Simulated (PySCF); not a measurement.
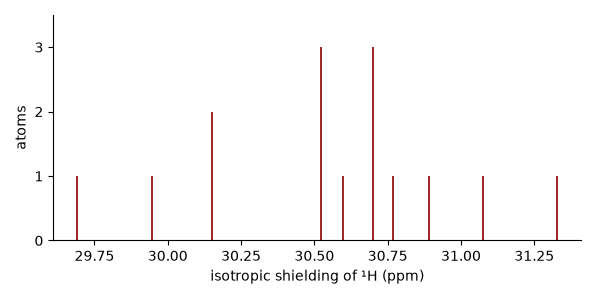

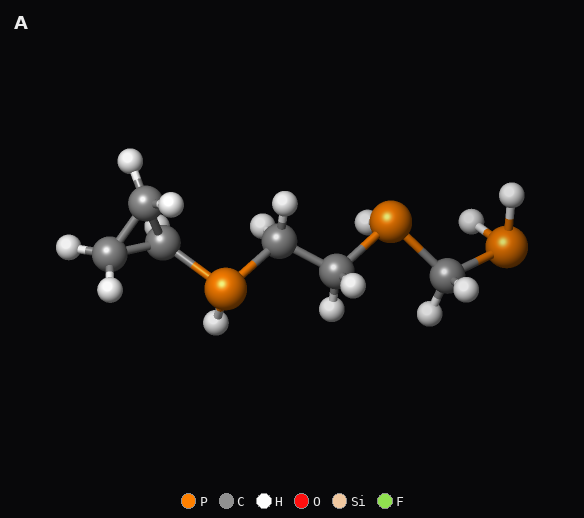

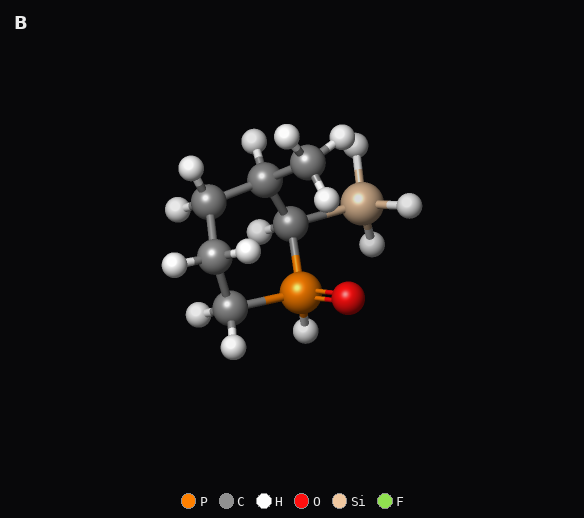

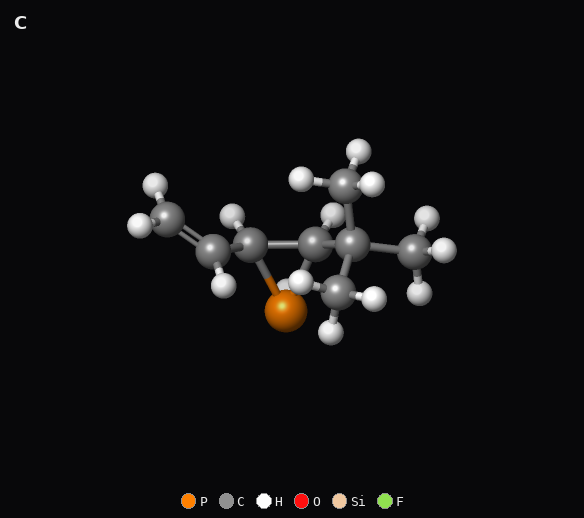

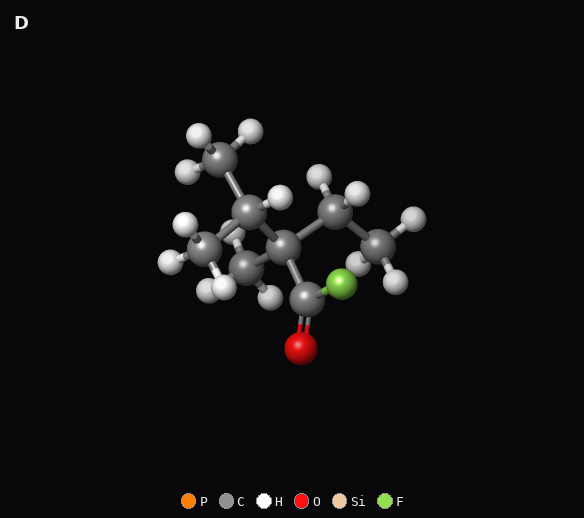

The sticks are computed shieldings of one of the molecules, for one fixed geometry (GFN2-xTB) with near-equal lines merged to their mean. Low shielding means a high chemical shift. Method: GIAO PBE0/pcSseg-1 NMR shielding, non-relativistic, gas phase (PySCF 2.14.0).

Match the spectrum to a structure.

Answer. D, `CC[C@@](C)(C(=O)F)C(C)C`. Its 15 H atoms give lines at 29.69, 29.95, 30.15 (2 atoms), 30.52 (3 atoms), 30.60, 30.70 (3 atoms), 30.77, 30.89, 31.08, 31.33 ppm.

The geometry is semi-empirical. Around P, Si such bond lengths and angles can be off by a tenth of an ångström or more and by several degrees, and values that hang on the shape move with them.

Run times: 4 timed runs behind this (PBE0/pcSseg-1 NMR shielding; inputs of 24 to 25 atoms) needed 2.6 to 3.3 min of wall time each, on one thread (processor not recorded).
